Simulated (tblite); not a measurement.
Molecular dynamics of C3H2F3O3S (charge −1)

The run: molecular dynamics of C3H2F3O3S, charge −1, SMILES O=S(=O)([O-])CC(F)=C(F)F. Method and program: GFN2-xTB Langevin dynamics, gas phase (tblite 0.8.0).

It belongs to a series of runs on one base structure; here: H on C replaced by CF=CF2.

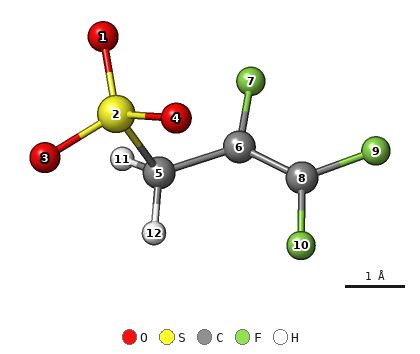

Fig. 1: The input geometry (ball-and-stick view, seen at a tilt; atoms are numbered from 1 in the order of the input). Bond lengths as drawn: C–C 1.33 to 1.45 Å, C–F 1.34 to 1.35 Å, C–H 1.08 Å, C–S 1.90 Å and O–S 1.45 to 1.46 Å.

Input file:
```
{"job": {"kind": "md", "xc": "GFN2-xTB", "basis": "xTB", "temperature": 400, "steps": 2000, "every": 50}, "charge": -1, "multiplicity": 1}
O     -1.859336     1.043559     1.314299
S     -1.700031     0.142089     0.189296
O     -2.655704     0.347918    -0.888794
O     -1.462489    -1.246023     0.537358
C     -0.070103     0.689821    -0.624647
C      0.997045     0.217456     0.229378
F      1.315701     0.994323     1.291480
C      1.620186    -0.956313     0.131706
F      2.552311    -1.433225     0.972311
F      1.486275    -1.785665    -0.909386
H     -0.135270     1.768625    -0.672345
H     -0.087386     0.216747    -1.596683
```

The first line tells a small driver script what to run in tblite; the rest is the geometry in Å.

Run as:
```bash
OMP_NUM_THREADS=1 python <driver script> task.json out
```

Log:
```
t/fs     T/K      E/eV
    0.0   348.7  -1015.53583
   25.0   234.1  -1015.25482
   50.0   326.9  -1015.11556
   75.0   370.5  -1015.20801
  100.0   312.1  -1015.06635
  125.0   327.1  -1015.00444
  150.0   315.2  -1015.02634
  175.0   325.4  -1014.98506
  200.0   419.7  -1015.17515
  225.0   362.6  -1015.01475
  250.0   247.2  -1014.97342
  275.0   464.3  -1015.20946
  300.0   448.5  -1014.98118
  325.0   553.1  -1014.68077
  350.0   508.6  -1014.93891
  375.0   299.1  -1014.74911
  400.0   419.9  -1014.91240
  425.0   421.1  -1015.08555
  450.0   484.8  -1015.11661
  475.0   462.9  -1014.89128
  500.0   804.6  -1015.17702
  525.0   406.4  -1014.82902
  550.0   350.2  -1015.07695
  575.0   318.2  -1014.78522
  600.0   403.0  -1014.98669
  625.0   411.0  -1015.00154
  650.0   376.3  -1014.95995
  675.0   363.9  -1015.07139
  700.0   451.1  -1015.19460
  725.0   383.5  -1014.77476
  750.0   351.7  -1014.74460
  775.0   352.9  -1014.93284
  800.0   350.4  -1015.00667
  825.0   374.2  -1015.06811
  850.0   483.6  -1015.05927
  875.0   341.3  -1014.68739
  900.0   263.1  -1014.66439
  925.0   671.8  -1015.17549
  950.0   531.7  -1015.00708
  975.0   471.2  -1015.05020
 1000.0   352.6  -1014.89905
```

Trajectory as extended XYZ (Å, eV, eV/Å), 18 of the 41 frames kept, from step=0 to step=40:
```
12
Properties=species:S:1:pos:R:3:forces:R:3 step=0 time_fs=0.0 energy=-1015.53583 temperature=348.7
O    -1.8593    1.0436    1.3143   -0.0080  -0.0028   0.0026
S    -1.7000    0.1421    0.1893    0.0029   0.0061   0.0022
O    -2.6557    0.3479   -0.8888    0.0024   0.0062   0.0001
O    -1.4625   -1.2460    0.5374    0.0006  -0.0056   0.0050
C    -0.0701    0.6898   -0.6246    0.0004   0.0010  -0.0012
C     0.9970    0.2175    0.2294   -0.0057   0.0043  -0.0032
F     1.3157    0.9943    1.2915   -0.0004  -0.0029  -0.0040
C     1.6202   -0.9563    0.1317    0.0011  -0.0033  -0.0064
F     2.5523   -1.4332    0.9723   -0.0030   0.0066   0.0006
F     1.4863   -1.7857   -0.9094    0.0036  -0.0092   0.0012
H    -0.1353    1.7686   -0.6723   -0.0024   0.0006   0.0039
H    -0.0874    0.2167   -1.5967    0.0085  -0.0010  -0.0008
12
Properties=species:S:1:pos:R:3:forces:R:3 step=2 time_fs=50.0 energy=-1015.11556 temperature=326.9
O    -1.9282    1.1464    1.4091    0.3269   0.6094  -0.4728
S    -1.7406    0.3125    0.2400   -1.4443  -2.4316   0.1553
O    -2.5827    0.5277   -0.9259   -0.2335   1.0660  -0.0566
O    -1.8071   -1.1206    0.5839    0.8798   0.7174   0.0324
C    -0.0767    0.5721   -0.5591   -0.4095   2.0075  -0.5556
C     0.9420    0.1641    0.3239    0.3049   0.4189   0.9171
F     1.1233    0.9582    1.4228    0.1742  -0.4131  -0.4240
C     1.6351   -0.9443    0.2071    1.1069  -1.4758  -0.5898
F     2.6741   -1.3410    0.9383    0.2673  -0.0187   0.8069
F     1.6274   -1.8002   -0.8499   -0.4746   0.6750   0.1913
H     0.0458    1.6369   -0.8297   -0.4197  -0.1806   0.5380
H    -0.1461    0.0756   -1.4894   -0.0783  -0.9744  -0.5423
12
Properties=species:S:1:pos:R:3:forces:R:3 step=5 time_fs=125.0 energy=-1015.00444 temperature=327.1
O    -2.1136    1.5188    1.3460   -0.1341  -0.3257  -1.5403
S    -2.0335    0.5266    0.2521    0.1573   0.4018   0.7980
O    -2.8273    0.7251   -0.9733    0.8157   0.5457   0.7763
O    -2.1527   -0.8164    0.7601    0.2606  -0.7305  -0.0178
C    -0.1480    0.7349   -0.3625   -1.2533   0.3745  -1.4788
C     0.8380    0.0726    0.4479    0.0690   0.9904   1.0943
F     0.9215    0.7083    1.7346    0.2073  -1.3354  -1.8034
C     1.6765   -0.9598    0.2152   -0.2082   0.6292   0.6478
F     2.5277   -1.4273    1.1684   -0.3286  -0.0135  -0.6262
F     1.8654   -1.5985   -0.9615   -0.2035   0.3164   0.6257
H    -0.1590    1.8268   -0.3715    0.3278  -0.1826   0.7565
H    -0.2161    0.5114   -1.4458    0.2900  -0.6702   0.7679
12
Properties=species:S:1:pos:R:3:forces:R:3 step=7 time_fs=175.0 energy=-1014.98506 temperature=325.4
O    -2.3135    1.6365    1.2494    1.1823  -1.5347  -0.7350
S    -2.0011    0.4939    0.3312   -0.5259   2.4745   1.2489
O    -2.5702    0.7364   -0.9515   -0.7884   0.1635  -1.9791
O    -2.3316   -0.8017    0.8529    0.7506  -0.8287   0.5296
C    -0.1480    0.6520   -0.2973   -0.8826   1.6630   0.0127
C     0.7940    0.0886    0.5923    0.8680  -0.9598  -0.2157
F     0.8273    0.5016    1.8479   -0.1958   0.6065   1.2813
C     1.6083   -0.9448    0.3286   -0.3818   0.4144  -0.5170
F     2.3463   -1.6074    1.2186    0.2957  -0.2242  -0.0099
F     1.8234   -1.3684   -0.9378    0.0576  -0.2606   0.3107
H    -0.0873    1.7413   -0.5350   -0.1290  -0.6632   0.8837
H    -0.1188    0.1966   -1.2492   -0.2508  -0.8507  -0.8103
12
Properties=species:S:1:pos:R:3:forces:R:3 step=9 time_fs=225.0 energy=-1015.01475 temperature=362.6
O    -2.1411    1.6314    1.2460   -0.3600  -0.7445   0.4090
S    -2.0347    0.5079    0.3216    0.6949  -0.8084   0.3493
O    -2.6891    0.7674   -0.9327   -0.4578   0.0358  -0.8148
O    -2.1891   -0.8907    0.7851    0.1189   1.5179   0.0763
C    -0.1926    0.7027   -0.1224    0.7952  -0.6921  -1.2107
C     0.6874   -0.0934    0.7472   -0.6242   1.1926  -0.4967
F     0.7544    0.4131    1.9990   -0.0517  -0.3690   0.3465
C     1.5259   -1.0556    0.4245   -0.6428   0.6564   0.7240
F     2.2911   -1.7627    1.2030    1.2014  -0.8254   2.1559
F     1.7547   -1.5419   -0.7448   -0.2498  -0.5573  -2.9625
H    -0.0856    1.7116    0.1946   -0.0333   0.8522   0.0115
H     0.0194    0.6239   -1.2350   -0.3907  -0.2581   1.4121
12
Properties=species:S:1:pos:R:3:forces:R:3 step=12 time_fs=300.0 energy=-1014.98118 temperature=448.5
O    -2.1457    1.5910    1.2921   -0.2867   0.6607   1.1540
S    -1.9798    0.4375    0.4746    0.4597  -2.5107  -1.6528
O    -2.6707    0.5229   -0.8148   -0.7659  -0.2188   0.5492
O    -1.9284   -0.9196    1.0785   -0.5505   1.6997  -0.3068
C    -0.2759    0.6186   -0.2834    0.8208  -1.1166   0.0304
C     0.6391   -0.0800    0.6263   -1.8165   1.9340   0.8027
F     0.4879    0.3885    1.9457    0.7426  -0.5121  -1.5893
C     1.5395   -0.9941    0.3902    1.2452  -2.4093  -0.2525
F     2.3482   -1.5807    1.3014   -0.1446   0.2389   0.2465
F     1.6801   -1.7814   -0.7214   -0.2414   1.1129   0.2504
H    -0.1786    1.6673   -0.1675    0.1920   0.8166  -0.2798
H    -0.3608    0.2503   -1.3304    0.3454   0.3047   1.0481
12
Properties=species:S:1:pos:R:3:forces:R:3 step=14 time_fs=350.0 energy=-1014.93891 temperature=508.6
O    -2.2587    1.5873    1.2238    0.8582  -0.1983  -0.0248
S    -2.0354    0.3498    0.4893   -2.3038   0.3986  -0.8304
O    -3.0170    0.2025   -0.5845    0.4788   0.3497  -0.5337
O    -1.9884   -0.8619    1.2379    0.7686  -0.9994   1.2044
C    -0.3592    0.4904   -0.3708   -0.7439   1.8616  -2.3467
C     0.5426   -0.1001    0.4776    2.9981  -2.3598   1.9018
F     0.6251    0.4021    1.7097   -0.3290   0.9059   1.2999
C     1.4218   -1.1249    0.4003    0.1701  -0.0598   0.1683
F     2.2063   -1.5723    1.4301   -0.6176   0.5061  -0.3030
F     1.8049   -1.8429   -0.6604   -0.3697   0.0080  -0.5577
H    -0.2467    1.6128   -0.3433   -0.1932  -1.1119  -0.4072
H    -0.2379    0.0046   -1.3625   -0.7166   0.6994   0.4289
12
Properties=species:S:1:pos:R:3:forces:R:3 step=16 time_fs=400.0 energy=-1014.91240 temperature=419.9
O    -2.0936    1.5654    1.2182    0.3434  -0.1209  -0.9070
S    -2.0278    0.2445    0.5882   -1.9644   0.0289   0.5445
O    -3.0718    0.0218   -0.4495    1.3471   0.1714   0.7835
O    -1.9980   -0.7744    1.6302    0.4674  -0.4232  -0.8254
C    -0.3662    0.3017   -0.4179   -0.1471  -1.2811   1.2845
C     0.6261   -0.2243    0.4997   -0.6777   1.2599   0.5476
F     0.7840    0.4183    1.7149   -0.7025  -0.1671  -0.7754
C     1.4331   -1.2436    0.3921    1.2473  -1.1566   0.6719
F     2.1903   -1.7202    1.4149   -0.0433   0.1007  -0.4471
F     1.7544   -1.8607   -0.7309   -0.0264  -0.6690  -0.6582
H    -0.3933    1.3117   -0.2286    0.0321   2.3219  -0.5535
H    -0.4448   -0.0627   -1.4320    0.1241  -0.0649   0.3347
12
Properties=species:S:1:pos:R:3:forces:R:3 step=19 time_fs=475.0 energy=-1014.89128 temperature=462.9
O    -2.2494    1.2393    1.5221    0.6582   1.0144  -0.1585
S    -1.9140    0.0962    0.7056   -0.6009  -0.7840   1.8228
O    -2.8664   -0.1382   -0.3254   -1.2458  -0.1190  -1.7146
O    -1.6541   -1.0703    1.5153    0.2586  -0.9331   0.5554
C    -0.3601    0.1405   -0.2277    1.7311  -0.8419   0.2574
C     0.7326   -0.3778    0.7055   -2.8556   3.4850   0.4671
F     0.9246    0.3719    1.8410    0.0153  -0.7171  -1.0255
C     1.4608   -1.3832    0.3894    1.0565  -2.2672  -0.7813
F     2.4445   -1.9712    1.0772    0.0000  -0.1833  -0.2392
F     1.1737   -2.0276   -0.7715    0.7690  -0.2235   0.4634
H    -0.0743    1.1057   -0.5584   -0.0055   0.8998  -0.4126
H    -0.5628   -0.5660   -1.0635    0.2190   0.6699   0.7656
12
Properties=species:S:1:pos:R:3:forces:R:3 step=21 time_fs=525.0 energy=-1014.82902 temperature=406.4
O    -1.9529    0.8793    1.7540   -0.7869  -0.9516  -0.6891
S    -1.8950   -0.2372    0.7689   -1.4634   1.7200   1.1597
O    -2.8939   -0.0902   -0.3440    1.4430  -0.8417   1.5966
O    -1.7306   -1.5065    1.4811   -0.1212   0.2488  -1.4222
C    -0.3099    0.4030    0.0043   -0.1706   0.2856  -1.5820
C     0.8041   -0.1990    0.6359    1.5545  -2.5992  -0.0921
F     1.0645    0.1821    1.8891    0.1876   0.5083   0.7109
C     1.4499   -1.3611    0.2892   -0.6163   1.3829   0.1610
F     2.4685   -2.0071    0.8708    0.0849   0.3506   0.8327
F     1.3816   -1.9072   -0.9154   -0.5279  -0.0739  -1.1409
H    -0.5592    1.3681    0.3868    0.4044   0.5919   0.1864
H    -0.3112    0.4677   -1.0892    0.0118  -0.6218   0.2790
12
Properties=species:S:1:pos:R:3:forces:R:3 step=24 time_fs=600.0 energy=-1014.98669 temperature=403.0
O    -2.2668    0.5458    1.9798    0.1054   0.9925   0.6064
S    -1.9454   -0.2375    0.8275    0.4336  -1.8734  -1.1576
O    -2.9252   -0.0774   -0.2821    1.1362  -0.4177   0.9998
O    -1.5381   -1.6288    1.1975   -0.6076   1.6183  -1.0024
C    -0.2922    0.3978   -0.1009   -0.0328   0.7265   0.4208
C     0.8429   -0.2897    0.4900   -0.4461  -0.5911   1.3954
F     1.0222    0.0814    1.8230    0.1434  -0.3289  -1.0422
C     1.4591   -1.4100    0.0752    0.0805   1.2692   1.8604
F     2.4145   -2.0977    0.7331   -0.1656   0.1195   0.0643
F     1.5198   -1.7016   -1.1813   -0.0724  -0.7938  -2.0877
H    -0.0398    1.4926   -0.0205   -0.9620  -0.9261  -0.1440
H    -0.5934    0.0633   -1.0891    0.3873   0.2050   0.0868
12
Properties=species:S:1:pos:R:3:forces:R:3 step=26 time_fs=650.0 energy=-1014.95995 temperature=376.3
O    -2.0416    0.6105    1.8225   -0.6405  -0.6220   1.2066
S    -1.9399   -0.3539    0.7474   -0.5723   1.1724  -1.3145
O    -2.8838   -0.0093   -0.3428    0.4293  -1.1197   0.8479
O    -1.6804   -1.7541    1.0456   -0.4247   0.5480  -0.0345
C    -0.3840    0.3946    0.0342   -0.2915   0.3407  -1.3516
C     0.7144   -0.3598    0.4892   -0.3065   0.0648  -1.0494
F     1.0327   -0.0154    1.6890    1.0424   0.5679   3.4212
C     1.4614   -1.3065   -0.0219    0.1979  -1.5310  -2.0449
F     2.3424   -2.0600    0.6387    0.3440  -0.0913   0.0695
F     1.3395   -1.7750   -1.3162    0.0951   0.3410   0.9203
H    -0.4904    1.3176    0.5806    0.2286   0.2860  -0.3260
H    -0.5016    0.4687   -1.0286   -0.1019   0.0434  -0.3446
12
Properties=species:S:1:pos:R:3:forces:R:3 step=28 time_fs=700.0 energy=-1015.19460 temperature=451.1
O    -2.1912    0.6187    1.8314    0.0621  -0.4337  -1.1490
S    -2.0022   -0.2796    0.6753    1.2372   0.8865   1.4474
O    -2.9667   -0.1923   -0.3729   -1.1261   0.2561  -0.8356
O    -1.5951   -1.6023    1.0382   -0.0847  -1.3220   0.3796
C    -0.4230    0.3240   -0.2136    1.4928   1.2267   2.9761
C     0.7590   -0.3027    0.4426   -0.1285  -0.6346  -0.1902
F     1.2672    0.1115    1.6642   -0.9160  -0.0155  -0.9575
C     1.3334   -1.4227   -0.0265   -0.6218   0.6485  -0.8373
F     2.2723   -2.1545    0.5463    0.4311  -0.2333   0.1164
F     1.1454   -1.8257   -1.3192    0.0420  -0.0168   0.7856
H    -0.3950    1.3790    0.1148   -0.2652  -0.3171  -0.7989
H    -0.4903    0.0987   -1.2352   -0.1229  -0.0448  -0.9365
12
Properties=species:S:1:pos:R:3:forces:R:3 step=31 time_fs=775.0 energy=-1014.93284 temperature=352.9
O    -1.9571    0.8119    1.6726   -0.7679  -0.1017  -0.2585
S    -1.9267   -0.2020    0.6250    0.8395   1.6019  -0.2863
O    -2.9542   -0.1343   -0.4294    0.3097  -0.2211   0.9946
O    -1.5489   -1.4975    1.1218   -0.1336  -0.7911  -0.2680
C    -0.4355    0.4339   -0.4368    0.8267  -0.1844   0.9787
C     0.8166   -0.1473    0.0796   -1.0570  -1.2089   0.2303
F     1.0391    0.3265    1.3373    0.7594  -0.1597  -0.2745
C     1.3666   -1.3308   -0.3081   -0.0824   3.2464   4.3542
F     2.3194   -2.0168    0.3420    0.4502   0.0199   0.4194
F     1.1673   -1.8715   -1.4096   -0.8440  -1.9223  -4.4196
H    -0.3857    1.5173   -0.2978   -0.4545  -0.3732  -0.3291
H    -0.8102    0.0331   -1.3351    0.1540   0.0944  -1.1411
12
Properties=species:S:1:pos:R:3:forces:R:3 step=33 time_fs=825.0 energy=-1015.06811 temperature=374.2
O    -1.9984    0.9652    1.4753   -0.0063  -0.5005   0.5269
S    -1.9451   -0.1940    0.6057   -0.8881  -1.4416  -1.2453
O    -3.0812   -0.2883   -0.3376    0.8259   0.5952   0.4996
O    -1.6077   -1.5464    1.0695    0.0612   1.0742   0.7038
C    -0.4757    0.2432   -0.4842    1.3588  -0.8431   0.3198
C     0.7957   -0.2265    0.1432   -1.5058  -1.0844  -0.8345
F     1.2008    0.2019    1.3534   -0.2395   0.2684  -0.2082
C     1.3194   -1.3983   -0.2737    1.0877   0.1944   0.2488
F     2.3627   -1.9737    0.3933   -0.4231   0.0564  -0.5019
F     1.2635   -1.9032   -1.5292   -0.1638   0.2392   0.7642
H    -0.5526    1.3082   -0.4378   -0.1234   0.3555  -0.6903
H    -0.6297   -0.3596   -1.4013    0.0166   1.0863   0.4172
12
Properties=species:S:1:pos:R:3:forces:R:3 step=35 time_fs=875.0 energy=-1014.68739 temperature=341.3
O    -2.2103    0.6874    1.7113    0.0721   1.2761  -0.3651
S    -1.9361   -0.2190    0.6229    1.4948  -2.6587   3.3781
O    -2.9208   -0.3636   -0.3590   -2.8860  -0.0396  -2.1870
O    -1.4887   -1.5039    1.2047    0.0078   0.5072  -0.7840
C    -0.5531    0.3067   -0.4758    1.9350  -0.2455   1.4442
C     0.5799   -0.4112    0.1453    0.8672   0.8785   0.9621
F     0.8991    0.2090    1.3228    0.1948  -0.1483  -0.2134
C     1.4743   -1.3299   -0.2574   -0.6095  -1.0036  -0.6871
F     2.5924   -1.9129    0.3113   -1.4847   0.8681  -0.3483
F     1.0974   -2.0819   -1.3406    0.7031   0.3149   0.2547
H    -0.4466    1.3508   -0.1369   -0.1817  -0.3576  -1.1695
H    -0.8014   -0.0777   -1.4426   -0.1129   0.6085  -0.2846
12
Properties=species:S:1:pos:R:3:forces:R:3 step=38 time_fs=950.0 energy=-1015.00708 temperature=531.7
O    -2.0135    0.5788    1.7566   -0.7971  -0.1869   0.2291
S    -1.9933   -0.4585    0.7418    0.0786   1.3866  -1.5426
O    -3.0694   -0.4481   -0.2822    1.1250   0.3680   1.0902
O    -1.6168   -1.7655    1.1609    0.2399  -1.2148   0.5994
C    -0.3887    0.2158   -0.1945   -0.9196   1.4937   1.0852
C     0.8063   -0.3717    0.3230   -0.4299   2.9946   2.0453
F     1.4951    0.2543    1.3757   -0.8793  -0.2182  -0.9759
C     1.4507   -1.3625   -0.1836    1.9861  -3.6899  -0.4927
F     2.6155   -1.8951    0.3714   -1.1836   0.3202  -0.8287
F     0.8828   -2.2151   -1.0641    0.7239   0.2548   0.0581
H    -0.4671    1.3261    0.0560    0.0846  -1.5739  -0.5679
H    -0.5909   -0.0598   -1.1985   -0.0287   0.0659  -0.6994
12
Properties=species:S:1:pos:R:3:forces:R:3 step=40 time_fs=1000.0 energy=-1014.89905 temperature=352.6
O    -2.3960    0.2821    1.9435    0.3554   0.1355  -0.8383
S    -2.0126   -0.5330    0.7848    0.0746   0.3531   0.2721
O    -2.8959   -0.3448   -0.3949    0.9050  -0.5824   1.2235
O    -1.5821   -1.8528    1.2158   -0.6319  -0.3898  -0.5772
C    -0.3432    0.0436   -0.0177    0.5516   0.2925  -0.1222
C     0.9899   -0.3996    0.4487   -0.5272  -2.8765  -1.7892
F     1.5938    0.3471    1.3394    0.7888   0.5701   1.2088
C     1.5502   -1.5984   -0.0057   -1.6359   2.4722   0.4647
F     2.6509   -2.2876    0.3497   -0.3568   0.4638  -0.1318
F     0.9480   -2.1343   -1.0955    0.5180  -0.4138   0.4044
H    -0.4297    1.1094   -0.1485    0.1281   0.3918   0.3820
H    -0.5576   -0.3933   -0.9672   -0.1695  -0.4164  -0.4967
```

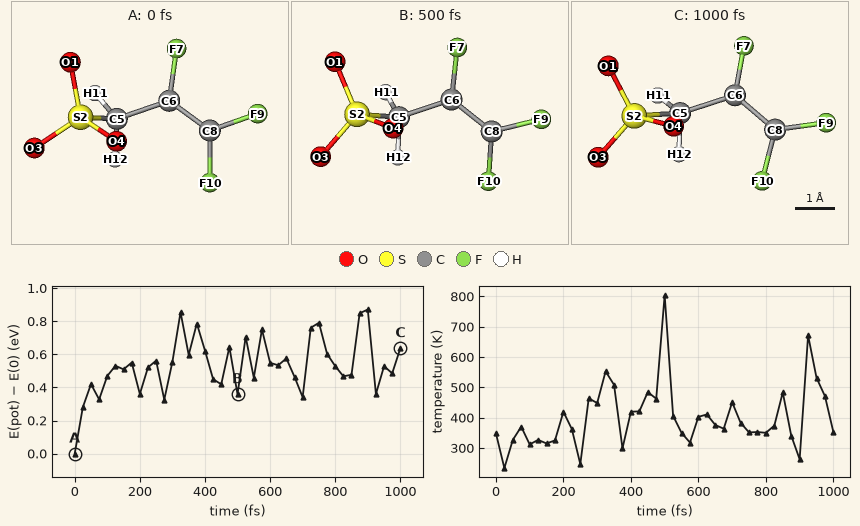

Fig. 2: Frames of the molecular dynamics (ball-and-stick, seen at a tilt) above the curves, on which the letters mark them. The trajectory kept here has 41 frames over 1000 fs. The temperature starts at 349 K, ranges from 234 to 805 K and averages 420 K over the second half. The potential energy ends 0.637 eV above its first value. After an unweighted best fit of the last frame on the first, the root-mean-square displacement is 0.30 Å, and O1 has moved furthest (0.59 Å).

Summary:

| quantity | value |
| --- | --- |
| outcome | finished |
| mean temperature over the second half | 420 K |
| trajectory | 41 frames kept, 1000 fs |
| hardware | 1 CPU thread, shared host |
| wall time | 21 s |
| peak memory | 0.18 GiB |

Hardware used: one thread of Arm Neoverse N1. The machine was shared with other jobs.
